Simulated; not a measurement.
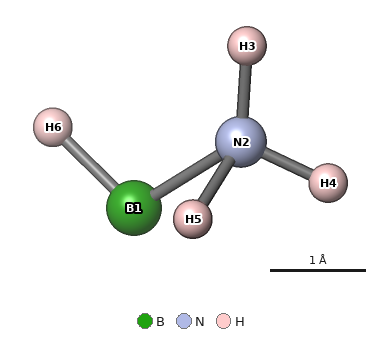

**Figure 1.** The input geometry (ball-and-stick view, seen at a tilt; atoms are numbered from 1 in the order of the input).

**Molecular dynamics of BNH4 (part 1 of 4)**

- system: BNH4
- method: RKS PBE0-D4/def2-SVPD

It belongs to a series of runs on one base structure; here: dynamics from the highest image of the converged band. Figures and captions count atoms from 1; the log counts them from 0 in places.

**What the program printed**
```
Engine: dft, aarch64-unknown-linux-gnu
Functional definition: PBE0
  parameter a = 0.25
  parameter kappa = 0.804
  parameter beta = 0.06672455060314922
  exchange = (1 - a)*pbe_x(kappa = kappa, mu = beta*pi^2/3) + a*exact_x
  correlation = pbe_c(beta = beta)
590 factors; their error is unknown
mean field evaluation 1: about -2220.0548 eV, gradient 3.6e1 eV
mean field evaluation 2: about -2218.8212 eV, gradient 4.4e1 eV
mean field evaluation 4: about -2223.1612 eV, gradient 2.0e0 eV
mean field evaluation 8: about -2223.1737 eV, gradient 4.8e-2 eV
mean field evaluation 16: about -2223.1633 eV, gradient 2.3e-5 eV
mean field -2223.16333754 eV, -81.6997457404 hartree, gradient 2.3e-5 eV, S^2 0.000000; 0 other end points of the search recorded, 0 dependent functions left out
the calculation of the forces begins
reference -2223.16337279 eV, -81.6997470357 hartree; 8, 8 occupied and 64, 64 virtual orbitals, 590 factors
md step     0: t =     0.00 fs  T =   300.0 K  F+E_penalty+E_count = -2223.20532277 eV  E_kin = 0.155112 eV  conserved = -2223.05021077 eV  (27 SCF iters)
these checks for a lower state are left out or cut short: starts, cluster_reference, orbital_swaps, neighbouring_geometries, increment
590 factors; their error is unknown
mean field -2223.16042692 eV, -81.6996387770 hartree, gradient 2.7e-5 eV, S^2 0.000000; 0 other end points of the search recorded, 0 dependent functions left out
the calculation of the forces begins
reference -2223.16046220 eV, -81.6996400735 hartree; 8, 8 occupied and 64, 64 virtual orbitals, 590 factors
md step     1: t =     0.50 fs  T =   294.6 K  F+E_penalty+E_count = -2223.20248492 eV  E_kin = 0.152299 eV  conserved = -2223.05018583 eV  (30 SCF iters)
[... from here on the SCF iterations and repeated set-up lines of each step are left out, up to the last step ...]
md step     2: t =     1.00 fs  T =   278.9 K  F+E_penalty+E_count = -2223.19433303 eV  E_kin = 0.144211 eV  conserved = -2223.05012174 eV  (30 SCF iters)
md step     3: t =     1.50 fs  T =   255.0 K  F+E_penalty+E_count = -2223.18187096 eV  E_kin = 0.131842 eV  conserved = -2223.05002925 eV  (30 SCF iters)
md step     4: t =     2.00 fs  T =   225.6 K  F+E_penalty+E_count = -2223.16655463 eV  E_kin = 0.116631 eV  conserved = -2223.04992346 eV  (30 SCF iters)
md step     5: t =     2.50 fs  T =   193.9 K  F+E_penalty+E_count = -2223.15005546 eV  E_kin = 0.100235 eV  conserved = -2223.04982021 eV  (30 SCF iters)
md step     6: t =     3.00 fs  T =   163.0 K  F+E_penalty+E_count = -2223.13401062 eV  E_kin = 0.084278 eV  conserved = -2223.04973264 eV  (30 SCF iters)
md step     7: t =     3.50 fs  T =   135.7 K  F+E_penalty+E_count = -2223.11981585 eV  E_kin = 0.070147 eV  conserved = -2223.04966846 eV  (30 SCF iters)
md step     8: t =     4.00 fs  T =   113.9 K  F+E_penalty+E_count = -2223.10850161 eV  E_kin = 0.058872 eV  conserved = -2223.04962935 eV  (31 SCF iters)
md step     9: t =     4.50 fs  T =    98.8 K  F+E_penalty+E_count = -2223.10070354 eV  E_kin = 0.051091 eV  conserved = -2223.04961221 eV  (31 SCF iters)
md step    10: t =     5.00 fs  T =    91.1 K  F+E_penalty+E_count = -2223.09670897 eV  E_kin = 0.047097 eV  conserved = -2223.04961159 eV  (31 SCF iters)
md step    11: t =     5.50 fs  T =    90.7 K  F+E_penalty+E_count = -2223.09654224 eV  E_kin = 0.046920 eV  conserved = -2223.04962221 eV  (31 SCF iters)
md step    12: t =     6.00 fs  T =    97.5 K  F+E_penalty+E_count = -2223.10005177 eV  E_kin = 0.050412 eV  conserved = -2223.04964012 eV  (29 SCF iters)
md step    13: t =     6.50 fs  T =   110.9 K  F+E_penalty+E_count = -2223.10697791 eV  E_kin = 0.057315 eV  conserved = -2223.04966285 eV  (30 SCF iters)
md step    14: t =     7.00 fs  T =   130.2 K  F+E_penalty+E_count = -2223.11700021 eV  E_kin = 0.067312 eV  conserved = -2223.04968820 eV  (30 SCF iters)
md step    15: t =     7.50 fs  T =   154.9 K  F+E_penalty+E_count = -2223.12977765 eV  E_kin = 0.080064 eV  conserved = -2223.04971336 eV  (30 SCF iters)
md step    16: t =     8.00 fs  T =   184.2 K  F+E_penalty+E_count = -2223.14499413 eV  E_kin = 0.095259 eV  conserved = -2223.04973469 eV  (30 SCF iters)
md step    17: t =     8.50 fs  T =   217.9 K  F+E_penalty+E_count = -2223.16240692 eV  E_kin = 0.112657 eV  conserved = -2223.04975006 eV  (27 SCF iters)
md step    18: t =     9.00 fs  T =   255.5 K  F+E_penalty+E_count = -2223.18187026 eV  E_kin = 0.132109 eV  conserved = -2223.04976130 eV  (30 SCF iters)
md step    19: t =     9.50 fs  T =   296.9 K  F+E_penalty+E_count = -2223.20329461 eV  E_kin = 0.153518 eV  conserved = -2223.04977636 eV  (30 SCF iters)
md step    20: t =    10.00 fs  T =   341.8 K  F+E_penalty+E_count = -2223.22651445 eV  E_kin = 0.176706 eV  conserved = -2223.04980836 eV  (30 SCF iters)
md step    21: t =    10.50 fs  T =   389.2 K  F+E_penalty+E_count = -2223.25108678 eV  E_kin = 0.201217 eV  conserved = -2223.04986974 eV  (30 SCF iters, 3 dispersion substeps)
md step    22: t =    11.00 fs  T =   437.4 K  F+E_penalty+E_count = -2223.27611050 eV  E_kin = 0.226147 eV  conserved = -2223.04996385 eV  (29 SCF iters, 3 dispersion substeps)
md step    23: t =    11.50 fs  T =   483.7 K  F+E_penalty+E_count = -2223.30019127 eV  E_kin = 0.250112 eV  conserved = -2223.05007878 eV  (29 SCF iters, 3 dispersion substeps)
md step    24: t =    12.00 fs  T =   525.0 K  F+E_penalty+E_count = -2223.32163663 eV  E_kin = 0.271448 eV  conserved = -2223.05018881 eV  (30 SCF iters, 3 dispersion substeps)
md step    25: t =    12.50 fs  T =   558.2 K  F+E_penalty+E_count = -2223.33885443 eV  E_kin = 0.288591 eV  conserved = -2223.05026391 eV  (30 SCF iters, 3 dispersion substeps)
md step    26: t =    13.00 fs  T =   581.3 K  F+E_penalty+E_count = -2223.35081221 eV  E_kin = 0.300530 eV  conserved = -2223.05028186 eV  (30 SCF iters, 3 dispersion substeps)
md step    27: t =    13.50 fs  T =   594.0 K  F+E_penalty+E_count = -2223.35737396 eV  E_kin = 0.307137 eV  conserved = -2223.05023685 eV  (30 SCF iters, 3 dispersion substeps)
md step    28: t =    14.00 fs  T =   598.1 K  F+E_penalty+E_count = -2223.35938381 eV  E_kin = 0.309243 eV  conserved = -2223.05014096 eV  (30 SCF iters, 3 dispersion substeps)
md step    29: t =    14.50 fs  T =   596.6 K  F+E_penalty+E_count = -2223.35847281 eV  E_kin = 0.308454 eV  conserved = -2223.05001927 eV  (29 SCF iters, 3 dispersion substeps)
md step    30: t =    15.00 fs  T =   593.3 K  F+E_penalty+E_count = -2223.35666203 eV  E_kin = 0.306760 eV  conserved = -2223.04990185 eV  (30 SCF iters, 3 dispersion substeps)
md step    31: t =    15.50 fs  T =   592.0 K  F+E_penalty+E_count = -2223.35588645 eV  E_kin = 0.306071 eV  conserved = -2223.04981544 eV  (30 SCF iters, 3 dispersion substeps)
md step    32: t =    16.00 fs  T =   595.3 K  F+E_penalty+E_count = -2223.35757095 eV  E_kin = 0.307794 eV  conserved = -2223.04977673 eV  (30 SCF iters, 3 dispersion substeps)
md step    33: t =    16.50 fs  T =   604.6 K  F+E_penalty+E_count = -2223.36236515 eV  E_kin = 0.312577 eV  conserved = -2223.04978834 eV  (30 SCF iters, 3 dispersion substeps)
md step    34: t =    17.00 fs  T =   619.4 K  F+E_penalty+E_count = -2223.37010128 eV  E_kin = 0.320263 eV  conserved = -2223.04983811 eV  (30 SCF iters, 3 dispersion substeps)
md step    35: t =    17.50 fs  T =   638.4 K  F+E_penalty+E_count = -2223.37998505 eV  E_kin = 0.330083 eV  conserved = -2223.04990253 eV  (30 SCF iters, 3 dispersion substeps)
md step    36: t =    18.00 fs  T =   659.5 K  F+E_penalty+E_count = -2223.39096351 eV  E_kin = 0.341009 eV  conserved = -2223.04995454 eV  (25 SCF iters, 3 dispersion substeps)
md step    37: t =    18.50 fs  T =   681.1 K  F+E_penalty+E_count = -2223.40214548 eV  E_kin = 0.352170 eV  conserved = -2223.04997511 eV  (29 SCF iters, 3 dispersion substeps)
md step    38: t =    19.00 fs  T =   702.3 K  F+E_penalty+E_count = -2223.41309879 eV  E_kin = 0.363135 eV  conserved = -2223.04996376 eV  (29 SCF iters, 3 dispersion substeps)
md step    39: t =    19.50 fs  T =   723.2 K  F+E_penalty+E_count = -2223.42386346 eV  E_kin = 0.373921 eV  conserved = -2223.04994258 eV  (28 SCF iters, 3 dispersion substeps)
md step    40: t =    20.00 fs  T =   744.0 K  F+E_penalty+E_count = -2223.43463251 eV  E_kin = 0.384686 eV  conserved = -2223.04994620 eV  (29 SCF iters, 3 dispersion substeps)
md step    41: t =    20.50 fs  T =   764.4 K  F+E_penalty+E_count = -2223.44525029 eV  E_kin = 0.395249 eV  conserved = -2223.05000128 eV  (29 SCF iters, 3 dispersion substeps)
md step    42: t =    21.00 fs  T =   782.8 K  F+E_penalty+E_count = -2223.45483322 eV  E_kin = 0.404726 eV  conserved = -2223.05010715 eV  (29 SCF iters, 3 dispersion substeps)
md step    43: t =    21.50 fs  T =   796.0 K  F+E_penalty+E_count = -2223.46178898 eV  E_kin = 0.411556 eV  conserved = -2223.05023341 eV  (29 SCF iters, 3 dispersion substeps)
md step    44: t =    22.00 fs  T =   800.6 K  F+E_penalty+E_count = -2223.46427057 eV  E_kin = 0.413935 eV  conserved = -2223.05033573 eV  (29 SCF iters, 3 dispersion substeps)
md step    45: t =    22.50 fs  T =   793.8 K  F+E_penalty+E_count = -2223.46082992 eV  E_kin = 0.410451 eV  conserved = -2223.05037941 eV  (29 SCF iters, 3 dispersion substeps)
md step    46: t =    23.00 fs  T =   774.8 K  F+E_penalty+E_count = -2223.45093155 eV  E_kin = 0.400578 eV  conserved = -2223.05035313 eV  (29 SCF iters, 3 dispersion substeps)
md step    47: t =    23.50 fs  T =   744.3 K  F+E_penalty+E_count = -2223.43511098 eV  E_kin = 0.384841 eV  conserved = -2223.05027023 eV  (29 SCF iters, 3 dispersion substeps)
md step    48: t =    24.00 fs  T =   705.2 K  F+E_penalty+E_count = -2223.41476555 eV  E_kin = 0.364607 eV  conserved = -2223.05015828 eV  (29 SCF iters, 3 dispersion substeps)
md step    49: t =    24.50 fs  T =   660.8 K  F+E_penalty+E_count = -2223.39172245 eV  E_kin = 0.341675 eV  conserved = -2223.05004742 eV  (30 SCF iters, 3 dispersion substeps)
md step    50: t =    25.00 fs  T =   614.7 K  F+E_penalty+E_count = -2223.36776438 eV  E_kin = 0.317803 eV  conserved = -2223.04996119 eV  (28 SCF iters, 3 dispersion substeps)
md step    51: t =    25.50 fs  T =   569.3 K  F+E_penalty+E_count = -2223.34425766 eV  E_kin = 0.294346 eV  conserved = -2223.04991149 eV  (29 SCF iters, 3 dispersion substeps)
md step    52: t =    26.00 fs  T =   526.2 K  F+E_penalty+E_count = -2223.32196760 eV  E_kin = 0.272071 eV  conserved = -2223.04989652 eV  (29 SCF iters, 3 dispersion substeps)
md step    53: t =    26.50 fs  T =   485.8 K  F+E_penalty+E_count = -2223.30109479 eV  E_kin = 0.251194 eV  conserved = -2223.04990126 eV  (29 SCF iters, 3 dispersion substeps)
md step    54: t =    27.00 fs  T =   448.0 K  F+E_penalty+E_count = -2223.28152267 eV  E_kin = 0.231622 eV  conserved = -2223.04990102 eV  (26 SCF iters, 3 dispersion substeps)
md step    55: t =    27.50 fs  T =   412.6 K  F+E_penalty+E_count = -2223.26321523 eV  E_kin = 0.213346 eV  conserved = -2223.04986890 eV  (30 SCF iters, 3 dispersion substeps)
md step    56: t =    28.00 fs  T =   380.7 K  F+E_penalty+E_count = -2223.24663807 eV  E_kin = 0.196850 eV  conserved = -2223.04978823 eV  (28 SCF iters, 3 dispersion substeps)
md step    57: t =    28.50 fs  T =   354.6 K  F+E_penalty+E_count = -2223.23300867 eV  E_kin = 0.183343 eV  conserved = -2223.04966591 eV  (28 SCF iters, 3 dispersion substeps)
md step    58: t =    29.00 fs  T =   337.8 K  F+E_penalty+E_count = -2223.22417488 eV  E_kin = 0.174636 eV  conserved = -2223.04953878 eV  (28 SCF iters, 3 dispersion substeps)
md step    59: t =    29.50 fs  T =   333.8 K  F+E_penalty+E_count = -2223.22203868 eV  E_kin = 0.172575 eV  conserved = -2223.04946355 eV  (28 SCF iters, 3 dispersion substeps)
md step    60: t =    30.00 fs  T =   344.7 K  F+E_penalty+E_count = -2223.22769131 eV  E_kin = 0.178201 eV  conserved = -2223.04948985 eV  (28 SCF iters, 3 dispersion substeps)
md step    61: t =    30.50 fs  T =   369.5 K  F+E_penalty+E_count = -2223.24067009 eV  E_kin = 0.191039 eV  conserved = -2223.04963084 eV  (28 SCF iters, 3 dispersion substeps)
md step    62: t =    31.00 fs  T =   404.1 K  F+E_penalty+E_count = -2223.25877070 eV  E_kin = 0.208918 eV  conserved = -2223.04985280 eV  (28 SCF iters, 3 dispersion substeps)
md step    63: t =    31.50 fs  T =   441.9 K  F+E_penalty+E_count = -2223.27856432 eV  E_kin = 0.228472 eV  conserved = -2223.05009206 eV  (28 SCF iters, 3 dispersion substeps)
md step    64: t =    32.00 fs  T =   475.9 K  F+E_penalty+E_count = -2223.29636721 eV  E_kin = 0.246081 eV  conserved = -2223.05028627 eV  (29 SCF iters, 3 dispersion substeps)
md step    65: t =    32.50 fs  T =   500.5 K  F+E_penalty+E_count = -2223.30919833 eV  E_kin = 0.258800 eV  conserved = -2223.05039823 eV  (29 SCF iters, 3 dispersion substeps)
md step    66: t =    33.00 fs  T =   512.4 K  F+E_penalty+E_count = -2223.31536001 eV  E_kin = 0.264938 eV  conserved = -2223.05042196 eV  (29 SCF iters, 3 dispersion substeps)
md step    67: t =    33.50 fs  T =   510.9 K  F+E_penalty+E_count = -2223.31453959 eV  E_kin = 0.264165 eV  conserved = -2223.05037452 eV  (29 SCF iters, 3 dispersion substeps)
md step    68: t =    34.00 fs  T =   497.6 K  F+E_penalty+E_count = -2223.30754505 eV  E_kin = 0.257261 eV  conserved = -2223.05028408 eV  (29 SCF iters, 3 dispersion substeps)
md step    69: t =    34.50 fs  T =   475.2 K  F+E_penalty+E_count = -2223.29585858 eV  E_kin = 0.245679 eV  conserved = -2223.05017990 eV  (29 SCF iters, 3 dispersion substeps)
md step    70: t =    35.00 fs  T =   446.9 K  F+E_penalty+E_count = -2223.28116560 eV  E_kin = 0.231079 eV  conserved = -2223.05008637 eV  (29 SCF iters, 3 dispersion substeps)
md step    71: t =    35.50 fs  T =   415.7 K  F+E_penalty+E_count = -2223.26496158 eV  E_kin = 0.214942 eV  conserved = -2223.05001924 eV  (30 SCF iters, 3 dispersion substeps)
md step    72: t =    36.00 fs  T =   383.6 K  F+E_penalty+E_count = -2223.24830225 eV  E_kin = 0.198319 eV  conserved = -2223.04998279 eV  (30 SCF iters, 3 dispersion substeps)
md step    73: t =    36.50 fs  T =   351.6 K  F+E_penalty+E_count = -2223.23174358 eV  E_kin = 0.181775 eV  conserved = -2223.04996814 eV  (27 SCF iters, 3 dispersion substeps)
md step    74: t =    37.00 fs  T =   320.2 K  F+E_penalty+E_count = -2223.21549460 eV  E_kin = 0.165540 eV  conserved = -2223.04995427 eV  (30 SCF iters, 3 dispersion substeps)
md step    75: t =    37.50 fs  T =   289.8 K  F+E_penalty+E_count = -2223.19975876 eV  E_kin = 0.149844 eV  conserved = -2223.04991427 eV  (30 SCF iters, 3 dispersion substeps)
md step    76: t =    38.00 fs  T =   261.7 K  F+E_penalty+E_count = -2223.18515774 eV  E_kin = 0.135330 eV  conserved = -2223.04982793 eV  (30 SCF iters, 3 dispersion substeps)
md step    77: t =    38.50 fs  T =   238.5 K  F+E_penalty+E_count = -2223.17303697 eV  E_kin = 0.123340 eV  conserved = -2223.04969733 eV  (30 SCF iters, 3 dispersion substeps)
md step    78: t =    39.00 fs  T =   224.1 K  F+E_penalty+E_count = -2223.16541634 eV  E_kin = 0.115860 eV  conserved = -2223.04955617 eV  (30 SCF iters, 3 dispersion substeps)
md step    79: t =    39.50 fs  T =   222.4 K  F+E_penalty+E_count = -2223.16445823 eV  E_kin = 0.114997 eV  conserved = -2223.04946105 eV  (29 SCF iters, 3 dispersion substeps)
md step    80: t =    40.00 fs  T =   236.2 K  F+E_penalty+E_count = -2223.17159816 eV  E_kin = 0.122135 eV  conserved = -2223.04946325 eV  (29 SCF iters, 3 dispersion substeps)
md step    81: t =    40.50 fs  T =   265.3 K  F+E_penalty+E_count = -2223.18676722 eV  E_kin = 0.137190 eV  conserved = -2223.04957702 eV  (29 SCF iters, 3 dispersion substeps)
md step    82: t =    41.00 fs  T =   306.4 K  F+E_penalty+E_count = -2223.20817764 eV  E_kin = 0.158409 eV  conserved = -2223.04976854 eV  (30 SCF iters, 3 dispersion substeps)
md step    83: t =    41.50 fs  T =   353.7 K  F+E_penalty+E_count = -2223.23283660 eV  E_kin = 0.182862 eV  conserved = -2223.04997430 eV  (29 SCF iters, 3 dispersion substeps)
md step    84: t =    42.00 fs  T =   401.1 K  F+E_penalty+E_count = -2223.25751685 eV  E_kin = 0.207383 eV  conserved = -2223.05013420 eV  (29 SCF iters, 3 dispersion substeps)
md step    85: t =    42.50 fs  T =   443.8 K  F+E_penalty+E_count = -2223.27968756 eV  E_kin = 0.229471 eV  conserved = -2223.05021677 eV  (30 SCF iters, 3 dispersion substeps)
md step    86: t =    43.00 fs  T =   479.3 K  F+E_penalty+E_count = -2223.29802062 eV  E_kin = 0.247796 eV  conserved = -2223.05022422 eV  (28 SCF iters, 3 dispersion substeps)
md step    87: t =    43.50 fs  T =   507.1 K  F+E_penalty+E_count = -2223.31237737 eV  E_kin = 0.262195 eV  conserved = -2223.05018264 eV  (30 SCF iters, 3 dispersion substeps)
md step    88: t =    44.00 fs  T =   528.6 K  F+E_penalty+E_count = -2223.32341368 eV  E_kin = 0.273286 eV  conserved = -2223.05012720 eV  (28 SCF iters, 3 dispersion substeps)
md step    89: t =    44.50 fs  T =   545.3 K  F+E_penalty+E_count = -2223.33202922 eV  E_kin = 0.281940 eV  conserved = -2223.05008943 eV  (29 SCF iters, 3 dispersion substeps)
md step    90: t =    45.00 fs  T =   558.5 K  F+E_penalty+E_count = -2223.33886485 eV  E_kin = 0.288776 eV  conserved = -2223.05008876 eV  (28 SCF iters, 3 dispersion substeps)
md step    91: t =    45.50 fs  T =   568.3 K  F+E_penalty+E_count = -2223.34398778 eV  E_kin = 0.293860 eV  conserved = -2223.05012816 eV  (29 SCF iters, 3 dispersion substeps)
md step    92: t =    46.00 fs  T =   573.7 K  F+E_penalty+E_count = -2223.34683861 eV  E_kin = 0.296645 eV  conserved = -2223.05019337 eV  (25 SCF iters, 3 dispersion substeps)
md step    93: t =    46.50 fs  T =   572.9 K  F+E_penalty+E_count = -2223.34645506 eV  E_kin = 0.296199 eV  conserved = -2223.05025566 eV  (27 SCF iters, 3 dispersion substeps)
md step    94: t =    47.00 fs  T =   564.1 K  F+E_penalty+E_count = -2223.34192482 eV  E_kin = 0.291646 eV  conserved = -2223.05027913 eV  (27 SCF iters, 3 dispersion substeps)
md step    95: t =    47.50 fs  T =   546.8 K  F+E_penalty+E_count = -2223.33294560 eV  E_kin = 0.282712 eV  conserved = -2223.05023350 eV  (27 SCF iters, 3 dispersion substeps)
md step    96: t =    48.00 fs  T =   522.6 K  F+E_penalty+E_count = -2223.32029075 eV  E_kin = 0.270182 eV  conserved = -2223.05010918 eV  (28 SCF iters, 3 dispersion substeps)
md step    97: t =    48.50 fs  T =   495.2 K  F+E_penalty+E_count = -2223.30594334 eV  E_kin = 0.256015 eV  conserved = -2223.04992868 eV  (28 SCF iters, 3 dispersion substeps)
md step    98: t =    49.00 fs  T =   470.0 K  F+E_penalty+E_count = -2223.29273564 eV  E_kin = 0.242992 eV  conserved = -2223.04974364 eV  (28 SCF iters, 3 dispersion substeps)
md step    99: t =    49.50 fs  T =   452.5 K  F+E_penalty+E_count = -2223.28355133 eV  E_kin = 0.233938 eV  conserved = -2223.04961349 eV  (28 SCF iters, 3 dispersion substeps)
md step   100: t =    50.00 fs  T =   446.5 K  F+E_penalty+E_count = -2223.28041631 eV  E_kin = 0.230839 eV  conserved = -2223.04957703 eV  (28 SCF iters, 3 dispersion substeps)
md step   101: t =    50.50 fs  T =   453.1 K  F+E_penalty+E_count = -2223.28390936 eV  E_kin = 0.234274 eV  conserved = -2223.04963493 eV  (28 SCF iters, 3 dispersion substeps)
md step   102: t =    51.00 fs  T =   470.7 K  F+E_penalty+E_count = -2223.29315006 eV  E_kin = 0.243394 eV  conserved = -2223.04975573 eV  (28 SCF iters, 3 dispersion substeps)
md step   103: t =    51.50 fs  T =   495.9 K  F+E_penalty+E_count = -2223.30628069 eV  E_kin = 0.256384 eV  conserved = -2223.04989668 eV  (28 SCF iters, 3 dispersion substeps)
md step   104: t =    52.00 fs  T =   524.3 K  F+E_penalty+E_count = -2223.32112999 eV  E_kin = 0.271107 eV  conserved = -2223.05002303 eV  (28 SCF iters, 3 dispersion substeps)
md step   105: t =    52.50 fs  T =   552.5 K  F+E_penalty+E_count = -2223.33576227 eV  E_kin = 0.285646 eV  conserved = -2223.05011611 eV  (28 SCF iters, 3 dispersion substeps)
md step   106: t =    53.00 fs  T =   577.5 K  F+E_penalty+E_count = -2223.34877636 eV  E_kin = 0.298604 eV  conserved = -2223.05017220 eV  (28 SCF iters, 3 dispersion substeps)
md step   107: t =    53.50 fs  T =   597.9 K  F+E_penalty+E_count = -2223.35936110 eV  E_kin = 0.309163 eV  conserved = -2223.05019850 eV  (27 SCF iters, 3 dispersion substeps)
```

Cost: the PBE0-D4/def2-SVPD dynamics run behind this (6 atoms in its input) took 3.2 min of wall time on one thread of Arm Neoverse V2, with a peak memory of 0.11 GiB. The command was `dft run input.yaml --threads 1 --pin off --max-ram 2048MiB --backend cpu --events-out ev --progress --plain --runs-dir out`. The host was shared, and the program was a development build.
